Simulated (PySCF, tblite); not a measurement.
**C3H8GaNO: geometry, infrared bands and NMR shifts**

Aim: predict the infrared bands and NMR shifts of C3H8GaNO (`[NH3+][GaH2-][C@@H]1C=CO1`).

Programs: tblite 0.8.0 and PySCF 2.14.0, with density-fitted response routines of our own. Each step states its level of theory. These are calculated values for one molecule in the gas phase, unless marked as measured. Atoms are numbered from 0 throughout.

## Step 1: The molecule as given

14 atoms, charge 0, multiplicity 1; geometry from: force field or distance geometry start.

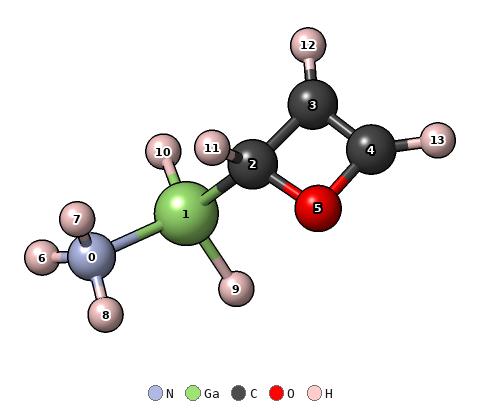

The starting geometry (nitrogen light blue, gallium green, carbon dark grey, oxygen red, hydrogen pink), atoms numbered.

## Step 2: Optimising the geometry with GFN2-xTB

Job settings and geometry (Å):

```
{"job": {"kind": "relax", "xc": "GFN2-xTB", "basis": "xTB"}, "charge": 0, "multiplicity": 1}
N     -2.382200     0.416600     0.128400
Ga    -0.731500     0.325500    -0.822500
C      0.669200    -0.134100     0.531900
C      2.042900     0.174400     0.173000
C      2.370700    -1.087400     0.258800
O      1.096600    -1.444700     0.577000
H     -3.054600     1.079000    -0.351000
H     -2.175500     0.767500     1.101000
H     -2.767500    -0.558800     0.223200
H     -0.843800    -0.906900    -1.841300
H     -0.443300     1.676300    -1.603800
H      0.325100     0.189700     1.545700
H      2.559300     1.107300    -0.034100
H      3.334000    -1.604800     0.091700
```

The run is started by

```console
$ OMP_NUM_THREADS=1 python probes_run.py task.json out
```

The driver reads the jobs from task.json and runs them one after another.

What it wrote:

```text
step      E/eV     max force
  0    -505.16002    4.607
  1    -505.56085    3.115
  2    -505.75346    1.434
  3    -505.84725    0.944
  4    -505.95113    0.727
  5    -505.98608    0.647
  6    -506.01457    0.468
  7    -506.02666    0.342
  8    -506.03617    0.278
  9    -506.04223    0.235
 10    -506.04730    0.157
 11    -506.05128    0.151
 12    -506.05498    0.182
 13    -506.05923    0.266
 14    -506.06427    0.265
 15    -506.06881    0.169
 16    -506.07230    0.152
 17    -506.07543    0.176
 18    -506.07915    0.191
 19    -506.08344    0.218
 20    -506.08756    0.190
 21    -506.09188    0.196
 22    -506.09781    0.229
 23    -506.10565    0.253
 24    -506.11399    0.257
 25    -506.12129    0.225
 26    -506.12757    0.189
 27    -506.13267    0.169
 28    -506.13656    0.135
 29    -506.13927    0.148
 30    -506.14123    0.123
 31    -506.14296    0.148
 32    -506.14446    0.149
 33    -506.14588    0.118
 34    -506.14754    0.100
 35    -506.14905    0.126
 36    -506.15120    0.133
 37    -506.15300    0.141
 38    -506.15446    0.116
 39    -506.15581    0.084
 40    -506.15741    0.096
 41    -506.15905    0.096
 42    -506.16049    0.087
 43    -506.16172    0.084
 44    -506.16303    0.087
 45    -506.16469    0.108
 46    -506.16663    0.120
 47    -506.16879    0.135
 48    -506.17158    0.163
 49    -506.17579    0.187
 50    -506.18222    0.226
 51    -506.19102    0.290
 52    -506.19434    0.402
 53    -506.20581    0.382
 54    -506.21393    0.238
 55    -506.22004    0.163
 56    -506.22326    0.153
 57    -506.22626    0.166
 58    -506.22947    0.163
 59    -506.23387    0.121
 60    -506.23706    0.112
 61    -506.23905    0.096
 62    -506.24029    0.085
 63    -506.24165    0.096
 64    -506.24344    0.111
 65    -506.24560    0.111
 66    -506.24772    0.108
 67    -506.24992    0.145
 68    -506.25289    0.127
 69    -506.25764    0.157
 70    -506.26194    0.281
 71    -506.27017    0.339
 72    -506.27677    0.238
 73    -506.28571    0.307
 74    -506.29149    0.245
 75    -506.29442    0.362
 76    -506.30367    0.261
 77    -506.31059    0.222
 78    -506.32265    0.213
 79    -506.32978    0.224
 80    -506.33731    0.283
 81    -506.34257    0.206
 82    -506.34575    0.190
 83    -506.34847    0.190
 84    -506.35164    0.170
 85    -506.35429    0.078
 86    -506.35534    0.058
 87    -506.35592    0.068
 88    -506.35636    0.043
 89    -506.35670    0.037
 90    -506.35694    0.030
 91    -506.35722    0.035
 92    -506.35754    0.045
 93    -506.35782    0.037
 94    -506.35799    0.034
 95    -506.35809    0.024
 96    -506.35818    0.026
 97    -506.35830    0.040
 98    -506.35849    0.061
 99    -506.35874    0.071
100    -506.35897    0.053
101    -506.35914    0.031
102    -506.35925    0.025
103    -506.35934    0.027
104    -506.35940    0.029
105    -506.35945    0.027
106    -506.35951    0.033
107    -506.35960    0.043
108    -506.35976    0.048
109    -506.35996    0.048
110    -506.36015    0.046
111    -506.36032    0.038
112    -506.36045    0.029
113    -506.36057    0.023
114    -506.36068    0.026
115    -506.36073    0.019
116    -506.36076    0.016
117    -506.36079    0.015
118    -506.36083    0.015
119    -506.36090    0.021
120    -506.36100    0.021
121    -506.36112    0.032
122    -506.36120    0.020
123    -506.36125    0.013
124    -506.36126    0.008
```

The steps of the relaxation: (not every step is listed)

```
step  energy from step 0 (eV)  largest force (eV/Å)
   0                   0.0000                4.6071
   1                  -0.4008                3.1148
   2                  -0.5934                1.4340
   3                  -0.6872                0.9443
   4                  -0.7911                0.7270
   5                  -0.8261                0.6466
   6                  -0.8546                0.4682
   7                  -0.8666                0.3423
   8                  -0.8762                0.2781
  19                  -0.9234                0.2183
  30                  -0.9812                0.1230
  41                  -0.9990                0.0956
  52                  -1.0343                0.4023
  63                  -1.0816                0.0958
  74                  -1.1315                0.2451
  85                  -1.1943                0.0780
  96                  -1.1982                0.0258
 107                  -1.1996                0.0432
 118                  -1.2008                0.0150
 119                  -1.2009                0.0214
 120                  -1.2010                0.0215
 121                  -1.2011                0.0323
 122                  -1.2012                0.0195
 123                  -1.2012                0.0132
 124                  -1.2012                0.0084
```

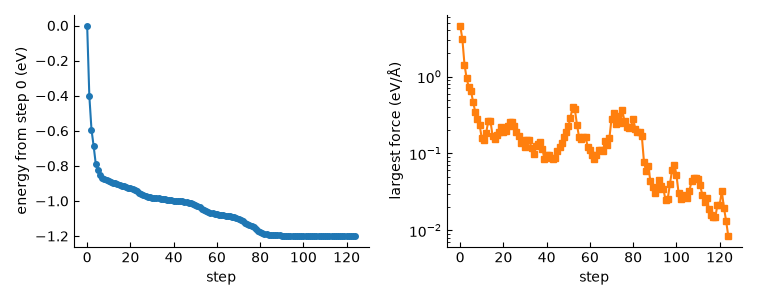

Energy and force, step by step.

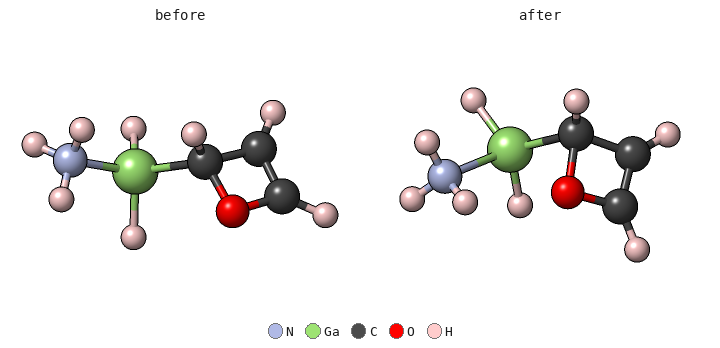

Before and after, at one scale.

Distances of close pairs at the start and the end, largest changes first:

```csv
bond,before (Å),after (Å),change (Å)
N0–Ga1,1.907,2.160,+0.252
C2–O5,1.379,1.483,+0.103
Ga1–H9,1.603,1.542,-0.061
N0–H6,1.059,1.019,-0.040
C2–C3,1.453,1.488,+0.035
N0–H7,1.054,1.019,-0.035
N0–H8,1.053,1.020,-0.033
C4–H13,1.106,1.075,-0.031
```

The next job starts from the end point, and lists it.

## Step 3: Vibrational analysis with GFN2-xTB

Job settings and geometry (Å):

```
{"job": {"kind": "ir", "xc": "GFN2-xTB", "basis": "xTB"}, "charge": 0, "multiplicity": 1}
N     -2.210611     0.015850     0.052151
Ga    -0.413303     0.830180    -0.825547
C      0.893309     0.483762     0.677599
C      2.221655    -0.000536     0.212823
C      1.720065    -1.237652     0.165158
O      0.463952    -0.935085     0.655167
H     -2.929887    -0.199445    -0.636802
H     -2.619868     0.633763     0.751966
H     -1.935813    -0.852409     0.511563
H     -0.178755    -0.118052    -2.018807
H     -1.004368     2.248687    -1.110877
H      0.840116     0.889551     1.690550
H      3.157345     0.472363    -0.008809
H      1.995484    -2.231449    -0.138301
```

What it wrote:

```text
mode    cm-1     km/mol
  1      73.8      8.47
  2      89.9      0.28
  3     109.1      7.04
  4     150.1      8.25
  5     152.4      7.68
  6     289.0     39.62
  7     315.2      4.32
  8     379.2     13.70
  9     409.9     74.46
 10     440.9    119.98
 11     514.7    132.27
 12     582.6    285.02
 13     632.9     47.55
 14     692.7     10.66
 15     715.5    332.57
 16     755.0     47.88
 17     896.7     45.57
 18     914.0      9.62
 19     961.6     20.52
 20    1036.8     10.58
 21    1047.3     35.07
 22    1116.2      7.83
 23    1203.1    176.31
 24    1212.8     32.18
 25    1215.3    174.81
 26    1476.7     35.05
 27    1479.0     42.84
 28    1617.9     21.62
 29    1656.8    392.10
 30    1754.1    476.58
 31    2913.0     67.94
 32    3105.9     30.59
 33    3151.9     26.32
 34    3338.3     34.88
 35    3355.3     20.74
 36    3361.6     13.17
```

The strongest bands and the atoms that carry them (share of the mass-weighted mode):

| cm⁻¹ | km/mol | atoms |
| --- | --- | --- |
| 441 | 120.0 | H10 35 %, H9 33 % |
| 515 | 132.3 | H9 44 %, H7 22 %, H8 12 %, N0 10 % |
| 583 | 285.0 | H10 60 %, H9 14 % |
| 716 | 332.6 | H9 57 %, H10 39 % |
| 1203 | 176.3 | C4 41 %, O5 23 %, H13 19 % |
| 1215 | 174.8 | H8 28 %, H7 25 %, H6 24 %, N0 14 % |
| 1657 | 392.1 | H10 94 % |
| 1754 | 476.6 | H9 94 % |

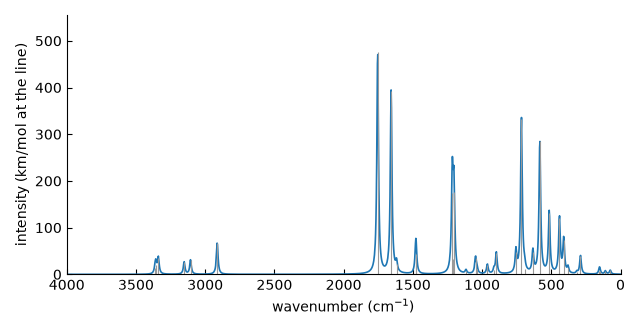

The infrared spectrum from these modes, unscaled. Lines are broadened to a width of 14 cm⁻¹ (Lorentzian).

## Step 4: NMR shieldings: PBE0/pcSseg-1

Same as in step 3 but for these lines:

```diff
@@ -1,2 +1,2 @@
-{"job": {"kind": "ir", "xc": "GFN2-xTB", "basis": "xTB"}, "charge": 0, "multiplicity": 1}
+{"job": {"kind": "nmr", "xc": "PBE0", "basis": "pcSseg-1"}, "charge": 0, "multiplicity": 1}
 N     -2.210611     0.015850     0.052151
```

Method: GIAO PBE0/pcSseg-1 NMR shielding, non-relativistic, gas phase.

What it wrote:

```text
coarse grid: 53032 points
cycle   1  E = -2173.0075099205  dE =  2.250e-01  |g| = 1.041e+00  |ddm| = 3.386e+00
cycle   2  E = -2172.9165387701  dE =  9.097e-02  |g| = 1.284e+00  |ddm| = 1.260e+00
cycle   3  E = -2173.1090480575  dE = -1.925e-01  |g| = 2.241e-01  |ddm| = 8.233e-01
cycle   4  E = -2173.1170393315  dE = -7.991e-03  |g| = 9.073e-02  |ddm| = 1.831e-01
cycle   5  E = -2173.1184034577  dE = -1.364e-03  |g| = 1.677e-02  |ddm| = 6.854e-02
cycle   6  E = -2173.1184615904  dE = -5.813e-05  |g| = 7.309e-03  |ddm| = 1.807e-02
cycle   7  E = -2173.1184735864  dE = -1.200e-05  |g| = 9.733e-04  |ddm| = 6.385e-03
cycle   8  E = -2173.1184738042  dE = -2.178e-07  |g| = 2.661e-04  |ddm| = 1.441e-03
final grid: 112096 points
cycle   9  E = -2173.1184556034  dE = -3.126e-08  |g| = 3.110e-04  |ddm| = 1.223e-03
cycle  10  E = -2173.1184555966  dE =  6.821e-09  |g| = 3.761e-04  |ddm| = 5.975e-04
cycle  11  E = -2173.1184556229  dE = -2.632e-08  |g| = 3.130e-05  |ddm| = 2.893e-04
cycle  12  E = -2173.1184556231  dE = -1.714e-10  |g| = 7.666e-06  |ddm| = 3.183e-05
converged SCF energy = -2173.1184556231

GIAO shielding tensors (ppm)
atom      isotropic    diamagn.    paramagn.     s11        s22        s33       span
  0 N      238.772     317.458     -78.686    228.416    238.890    249.010     20.594
  1 Ga    1462.949    2637.229   -1174.280   1324.433   1470.412   1594.001    269.569
  2 C       94.324     251.832    -157.508     68.523     75.115    139.333     70.810
  3 C       64.730     258.185    -193.455    -19.420     61.774    151.836    171.256
  4 C       33.530     253.191    -219.661    -35.693     45.238     91.046    126.738
  5 O      153.235     395.716    -242.481     62.754    107.044    289.909    227.155
  6 H       29.793      28.854       0.939     23.572     25.112     40.696     17.124
  7 H       29.702      29.675       0.027     23.518     25.382     40.206     16.688
  8 H       28.822      31.168      -2.346     20.814     27.376     38.277     17.463
  9 H       28.089      29.520      -1.431     22.783     23.417     38.066     15.283
 10 H       26.881      28.714      -1.833     20.157     22.341     38.146     17.989
 11 H       26.227      31.146      -4.920     24.377     24.969     29.334      4.957
 12 H       25.427      32.131      -6.704     23.726     25.646     26.908      3.181
 13 H       25.130      30.742      -5.612     22.836     23.898     28.657      5.821
```

Run time: 40 s. Hardware: 1 thread of Arm Neoverse N1, shared host; peak memory 0.82 GiB.

Shifts follow as δ = σ(reference) − σ, with reference shieldings (ppm) from runs at the same level and on the same kind of geometry: ¹H TMS 31.72, ¹³C TMS 186.9, ¹⁵N NH3 267.7, ¹⁷O H2O 336.1. The references are single molecules in the gas phase, so shifts against H2O, NH3, PH3, H3PO4 or CFCl3 are not on the usual liquid scales and can be off by tens of ppm. Atoms listed in one row are averaged.

```
     atoms                                                  environment  σ (ppm)  δ (ppm)
        C4                                 alkene carbon bearing oxygen     33.5    153.4
        C3                β carbon of an enol-ether or enamine type C=C     64.7    122.2
        C2                            allylic sp3 CH bonded to Ga and O     94.3     92.6
       H13                  hydrogen on an alkene carbon bearing oxygen    25.13     6.59
       H12  hydrogen on a β carbon of an enol-ether or enamine type C=C    25.43     6.29
       H11             hydrogen on an allylic sp3 CH bonded to Ga and O    26.23     5.49
       H10                              hydrogen on a Ga bonded to C, N    26.88     4.84
        H9                              hydrogen on a Ga bonded to C, N    28.09     3.63
H6, H7, H8               hydrogen on a donor nitrogen of a Lewis adduct    29.44     2.28
        N0                             donor nitrogen of a Lewis adduct    238.8     29.0
       Ga1                                       Ga bonded to C, N, 2 H     1463        –
        O5                                                 ether oxygen    153.2    182.8
```

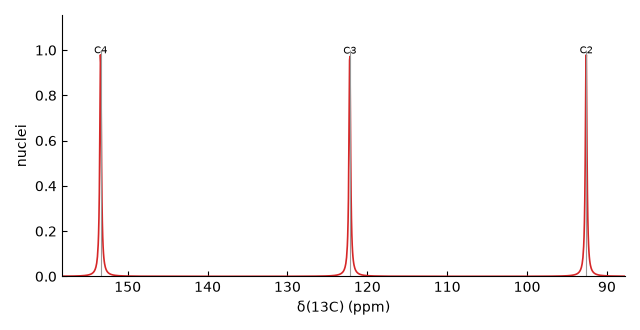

¹³C lines at the computed shifts, without couplings. Lines are broadened to a width of 0.24 ppm (Lorentzian).

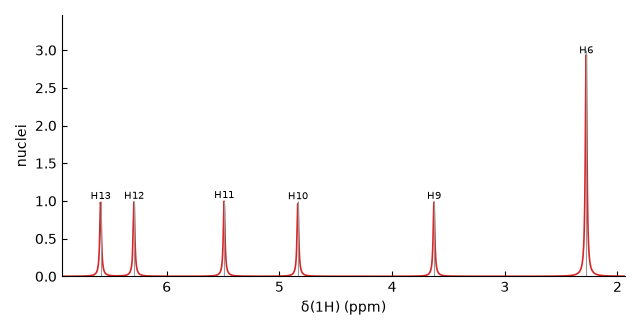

¹H lines at the computed shifts, without couplings. Lines are broadened to a width of 0.02 ppm (Lorentzian).

Charges from the same density, by scheme (e):

```csv
atoms,Mulliken,IAO,Hirshfeld,ESP fit
N0,-0.50,-0.59,-0.17,-0.54
Ga1,0.58,0.42,0.27,0.52
C2,-0.23,-0.19,-0.09,-0.17
C3,-0.24,-0.25,-0.11,-0.20
C4,0.20,0.02,0.00,-0.23
O5,-0.49,-0.38,-0.14,-0.17
```

IAO charges:

N0 -0.59; Ga1 0.42; C2 -0.19; C3 -0.25; C4 0.02; O5 -0.38; H6 0.28; H7 0.28; H8 0.29; H9 -0.16; H10 -0.19; H11 0.15; H12 0.16; H13 0.16

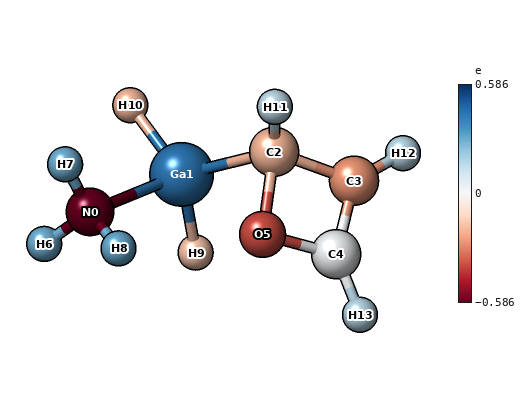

IAO charges, as colours on the atoms.

Mayer bond orders: N0–Ga1 0.31, Ga1–C2 0.65, C2–C3 1.08, C3–C4 1.70, C4–O5 0.97, O5–C2 0.79.

Ring of atoms C2, C3, C4, O5: NICS(0) -5.0, NICS(1) -2.8, NICS(1)zz -7.0 ppm (means of both faces).

## Step 5: Results

```
                                                              quantity                                   value
                             strongest single infrared mode (GFN2-xTB)                   1754 cm⁻¹, 477 km/mol
                                          zero-point energy (GFN2-xTB)                           61.6 kcal/mol
                                ¹³C shifts against TMS (PBE0/pcSseg-1)                  153.4, 122.2, 92.6 ppm
¹H shifts against TMS (PBE0/pcSseg-1, means over atoms taken as alike)  6.59, 6.29, 5.49, 4.84, 3.63, 2.28 ppm
                                ¹⁵N shifts against NH3 (PBE0/pcSseg-1)                                29.0 ppm
                                ¹⁷O shifts against H2O (PBE0/pcSseg-1)                               182.8 ppm
                                      shieldings of Ga (PBE0/pcSseg-1)                          Ga1 1462.9 ppm
```

**Reading.** Over 124 steps the energy fell by 1.201 eV; of the close pairs, N0–Ga1 changed most, 1.907 to 2.160 Å. All 36 modes are real, so the xTB geometry is a minimum. The strongest single mode, at 1754 cm⁻¹, moves mainly H9. GFN2-xTB is a fitted tight-binding method: band positions and strengths are rough. Its intensities can rank the bands wrongly. C4 (alkene carbon bearing oxygen) lies farthest downfield among carbon, at 153.4 ppm; an sp2 carbon further deshielded by the attached heteroatom. H13 (hydrogen on an alkene carbon bearing oxygen) lies farthest downfield among hydrogen, at 6.59 ppm; olefinic region. At PBE0/pcSseg-1: Shielding is most anisotropic at Ga1 (span 270 ppm, paramagnetic term -1174 ppm). Spin-orbit coupling is left out, which matters for shieldings and couplings at and beside the heavy atoms.
